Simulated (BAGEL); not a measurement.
# VF5 (SMILES [F][V]([F])([F])([F])[F]): RI-MP2/6-31G(d) (density fitting with qzvpp-jkfit, spherical functions)

Aim: the energy change on altering one bond length of VF5 at RI-MP2/6-31G* (density fitting with qzvpp-jkfit, spherical functions), from 2 runs. 

The results are computed with BAGEL 1.2.2.

7 further runs of the same task are left out: 5 that didn't finish, 2 set aside as unsound or not needed.

## 1. The structure to begin with

The species is VF5 (6 atoms), meant as a singlet with charge 0. As SMILES, `[F][V]([F])([F])([F])[F]`. Geometry: relaxed at PBE0-D4/def2-TZVP.

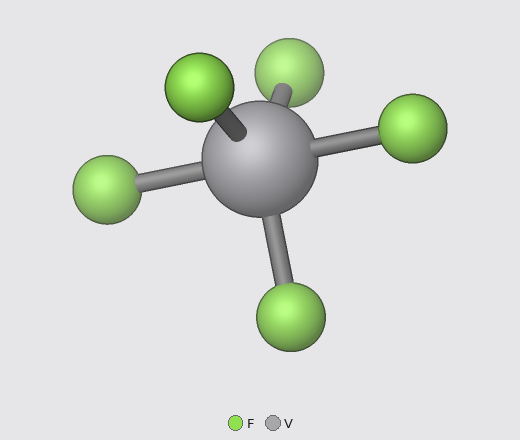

Viewed from a chosen angle; fluorine green, vanadium grey.

## 2. A single-point energy at RI-MP2/6-31G(d) (density fitting with qzvpp-jkfit, spherical functions)

Contents of input.json:

```json
{ "bagel" : [

{
  "title" : "molecule",
  "basis" : "6-31gs.json",
  "df_basis" : "qzvpp-jkfit",
  "angstrom" : true,
  "geometry" : [
    { "atom" : "F", "xyz" : [      -0.651080,      -1.248720,       1.012120 ] },
    { "atom" : "V", "xyz" : [      -0.000010,       0.000020,       0.000010 ] },
    { "atom" : "F", "xyz" : [       1.531430,      -0.721120,       0.095680 ] },
    { "atom" : "F", "xyz" : [      -1.071000,      -0.444330,      -1.236940 ] },
    { "atom" : "F", "xyz" : [       0.651240,       1.248360,      -1.012470 ] },
    { "atom" : "F", "xyz" : [      -0.460570,       1.165790,       1.141590 ] }
  ]
},

{ "title" : "hf" },

{ "title" : "mp2", "ncore" : 10 }

]}
```

The basis set 6-31G* is read from a file made from the Basis Set Exchange's data (not shown).

Started as:

```bash
BAGEL_NUM_THREADS=1 BAGEL input.json > input.out
```

The program printed:

```text
* using 1 threads per process

  ===============================================================
  ===============================================================

  *** Geometry ***

  { "atom" : "F", "xyz" : [     -1.230363,     -2.359739,      1.912630 ] },
  { "atom" : "V", "xyz" : [     -0.000019,      0.000038,      0.000019 ] },
  { "atom" : "F", "xyz" : [      2.893983,     -1.362719,      0.180809 ] },
  { "atom" : "F", "xyz" : [     -2.023897,     -0.839662,     -2.337478 ] },
  { "atom" : "F", "xyz" : [      1.230665,      2.359059,     -1.913291 ] },
  { "atom" : "F", "xyz" : [     -0.870351,      2.203024,      2.157292 ] },

  Number of auxiliary basis functions:      649

  Since a DF basis is specified, we compute 2- and 3-index integrals:
    o Being stored without compression. Storage requirement is 0.056 GB

  Number of basis functions:      104
  Number of electrons      :       68

    * METHOD: MOLECULE                             0.55

  *** RHF ***

  === Nuclear Repulsion ===
   482.3411071140

      * DIIS with orbital gradients will be used.

  === RHF iteration (6-31gs.json) ===
      0      -1439.01594038          0.03364499           0.21
      1      -1432.49940913          0.12794991           0.20
      2      -1439.91385853          0.01127706           0.20
      3      -1439.99457774          0.00255052           0.20
      4      -1439.99970497          0.00074244           0.20
      5      -1440.00040478          0.00025574           0.20
      6      -1440.00057032          0.00012927           0.20
      7      -1440.00063542          0.00002937           0.20
      8      -1440.00063710          0.00000675           0.20
      9      -1440.00063719          0.00000185           0.20
     10      -1440.00063720          0.00000070           0.20
     11      -1440.00063720          0.00000043           0.20
     12      -1440.00063720          0.00000013           0.19
     13      -1440.00063720          0.00000005           0.19
     14      -1440.00063720          0.00000003           0.19
     15      -1440.00063720          0.00000002           0.18
     16      -1440.00063720          0.00000001           0.18
    * SCF iteration converged.

    * Permanent dipole moment:
           (    0.000094,    -0.000224,    -0.000177) a.u.

    * METHOD: HF                                   3.69

  *** RHF ***

  === Nuclear Repulsion ===
   482.3411071140

      * DIIS with orbital gradients will be used.

  === RHF iteration (6-31gs.json) ===
      0      -1440.00063720          0.00000000           0.19
    * SCF iteration converged.

    * Permanent dipole moment:
           (    0.000094,    -0.000224,    -0.000177) a.u.

  === DF-MP2 calculation ===

    * freezing 10 orbitals
    * 3-index integral transformation done
    * assembly done

      MP2 correlation energy:   -1.3576036088      0.18

      MP2 total energy:       -1441.3582408083

    * METHOD: MP2                                  0.58

  ===============================================================
```

Run time: 5.1 s. Hardware: 1 thread of Arm Neoverse V1, shared host; peak memory 0.2 GiB.

## 3. The distorted shape, same level

Contents of calc.json:

```json
{ "bagel" : [

{
  "title" : "molecule",
  "basis" : "6-31gs.json",
  "df_basis" : "qzvpp-jkfit",
  "angstrom" : true,
  "geometry" : [
    { "atom" : "F", "xyz" : [      -1.110542,      -1.032364,       0.983417 ] },
    { "atom" : "V", "xyz" : [      -0.459472,       0.216376,      -0.028693 ] },
    { "atom" : "F", "xyz" : [       1.531430,      -0.721120,       0.095680 ] },
    { "atom" : "F", "xyz" : [      -1.530462,      -0.227974,      -1.265643 ] },
    { "atom" : "F", "xyz" : [       0.191778,       1.464716,      -1.041173 ] },
    { "atom" : "F", "xyz" : [      -0.920032,       1.382146,       1.112887 ] }
  ]
},

{
  "title" : "hf"
},

{
  "title" : "mp2",
  "ncore" : 10
}

]}
```

The basis set 6-31G* is read from a file made from the Basis Set Exchange's data (not shown).

Started as:

```bash
BAGEL_NUM_THREADS=1 BAGEL calc.json > calc.out
```

The program printed:

```text
* using 1 threads per process

  ===============================================================
  ===============================================================

  *** Geometry ***

  { "atom" : "F", "xyz" : [     -2.098620,     -1.950885,      1.858389 ] },
  { "atom" : "V", "xyz" : [     -0.868276,      0.408891,     -0.054222 ] },
  { "atom" : "F", "xyz" : [      2.893983,     -1.362719,      0.180809 ] },
  { "atom" : "F", "xyz" : [     -2.892154,     -0.430808,     -2.391719 ] },
  { "atom" : "F", "xyz" : [      0.362408,      2.767912,     -1.967532 ] },
  { "atom" : "F", "xyz" : [     -1.738609,      2.611877,      2.103052 ] },

  Number of auxiliary basis functions:      649

  Since a DF basis is specified, we compute 2- and 3-index integrals:
    o Being stored without compression. Storage requirement is 0.056 GB

  Number of basis functions:      104
  Number of electrons      :       68

    * METHOD: MOLECULE                             0.59

  *** RHF ***

  === Nuclear Repulsion ===
   458.7707742441

      * DIIS with orbital gradients will be used.

  === RHF iteration (6-31gs.json) ===
      0      -1438.78232265          0.03426641           0.19
      1      -1418.72951785          0.14042500           0.19
      2      -1439.69434695          0.01523796           0.17
      3      -1439.88978633          0.00361553           0.17
      4      -1439.90247167          0.00109819           0.19
      5      -1439.90463043          0.00047760           0.19
      6      -1439.90558269          0.00026402           0.19
      7      -1439.90588504          0.00025102           0.19
      8      -1439.90596197          0.00007005           0.19
      9      -1439.90598881          0.00004133           0.19
     10      -1439.90599185          0.00002487           0.19
     11      -1439.90599357          0.00001402           0.20
     12      -1439.90599410          0.00000805           0.20
     13      -1439.90599434          0.00000578           0.20
     14      -1439.90599434          0.00000439           0.20
     15      -1439.90599438          0.00000106           0.19
     16      -1439.90599438          0.00000062           0.19
     17      -1439.90599438          0.00000033           0.19
     18      -1439.90599438          0.00000017           0.19
     19      -1439.90599438          0.00000008           0.18
     20      -1439.90599438          0.00000007           0.19
     21      -1439.90599438          0.00000003           0.18
     22      -1439.90599438          0.00000001           0.19
     23      -1439.90599438          0.00000001           0.18
    * SCF iteration converged.

    * Permanent dipole moment:
           (    0.839779,    -0.395607,     0.052296) a.u.

    * METHOD: HF                                   4.87

  *** RHF ***

  === Nuclear Repulsion ===
   458.7707742441

      * DIIS with orbital gradients will be used.

  === RHF iteration (6-31gs.json) ===
      0      -1439.90599438          0.00000001           0.18
    * SCF iteration converged.

    * Permanent dipole moment:
           (    0.839779,    -0.395607,     0.052296) a.u.

  === DF-MP2 calculation ===

    * freezing 10 orbitals
    * 3-index integral transformation done
    * assembly done

      MP2 correlation energy:   -1.3898179531      0.17

      MP2 total energy:       -1441.2958123377

    * METHOD: MP2                                  0.57

  ===============================================================
```

Wall time 6.3 s (1 thread of Arm Neoverse V1, shared host); peak memory 0.2 GiB.

## 4. Summary of results

Level: RI-MP2/6-31G* (density fitting with qzvpp-jkfit, spherical functions), 10 core orbitals frozen.

| quantity | value |
| --- | --- |
| first shape: total energy | -1441.35824 Eh |
| first shape: correlation energy (10 core orbitals frozen) | -1357.6 mEh |
| distorted shape: total energy | -1441.29581 Eh |
| distorted shape: correlation energy (10 core orbitals frozen) | -1389.8 mEh |
| energy change with the V2–F3 bond stretched from 1.695 to 2.204 Å | 1.699 eV |

What this shows: With the V2–F3 bond stretched from 1.695 to 2.204 Å the energy rises by 1.70 eV (39 kcal/mol). The first shape isn't relaxed at this level, so the change isn't measured from a minimum.
